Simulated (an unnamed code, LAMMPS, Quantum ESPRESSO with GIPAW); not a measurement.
# What 43Ca and 139La NMR sees in a model lanthanum aluminosilicate glass

The model is a lanthanum aluminosilicate glass of 37 atoms, Si5La4Al4CaO23, relaxed by DFT.

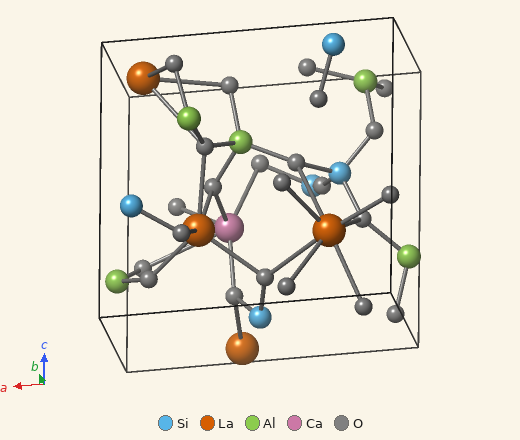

The relaxed model (silicon blue, lanthanum orange, aluminium green, calcium pink, oxygen grey). Some periodic images of atoms are drawn too.

```csv
atom,surroundings,mean bond (Å)
La6,La[5],2.418
La7,La[7],2.605
La8,La[5],2.401
La9,La[6],2.519
Ca14,Ca[6],2.482
```

Estimate the calculated NMR parameters of the sites listed (PBE; shieldings by GIPAW, field gradients by a separate PAW run).

σ_iso holds no macroscopic shape term. C_Q is for 43Ca and 139La.

```csv
atom,σ_iso (ppm),span (ppm),C_Q (MHz),η_Q
La6,3887,898,-88.5,1.00
La7,4136,312,41.8,0.66
La8,3642,353,79.6,0.15
La9,4057,787,102.4,0.73
Ca14,1059,124,-5.48,0.06
```

The shares of structural units belong to this one small cell, cooled at 20 K/ps, and are not those of a real glass; strain and the lack of motion tend to raise C_Q of tetrahedral and modifier sites. The swapped cations sit on sites inherited from the quenched model, so the network has not adjusted to them beyond a local relaxation. Spin-orbit coupling is missing, which matters for the heavy atoms and their light neighbours. The response used a single k-point, (¼, ¼, ¼). In tests on three oxide cells of about 25 atoms that left errors of 1 to 3.5 ppm on Si and Al, under 1 ppm on B, Li and H and 5 to 12 ppm on O (r.m.s., against a shifted 2×2×2 mesh); other nuclei were not tested. Spans missed by up to 10 ppm on Si and Al and by tens of ppm on O, so none are given for anions.

Measured cost of this study's runs, whether or not they are used above (PBE, CaLa4Al4Si5O23, 37 atoms), on shared hosts:

| program | run | k-mesh | cutoff | hardware | wall time |
| --- | --- | --- | --- | --- | --- |
| unnamed code | SCF and fields at the nuclei | 2×2×2 | 420 eV | 4 threads of Arm Neoverse V1 | 35 s |

Each time is that of one step. Some steps read the files of earlier runs, which need not all be listed here.

[Logs are printed without paths, hosts, clocks, repeated set-up lines and the standing remarks that a program may print on its own settings, such as how far it seeks lower states.]

[Hosts, paths, dates, database ids (printed as entryN), source tags and the programs' standing remarks are cut or masked in the printed files.]

[Where a shifted k mesh is named, it is that of the shielding runs; field gradients and relaxations by the unnamed code can have run on the unshifted mesh.]

[This study's Quantum ESPRESSO runs used a patched development version (8.0dev).]
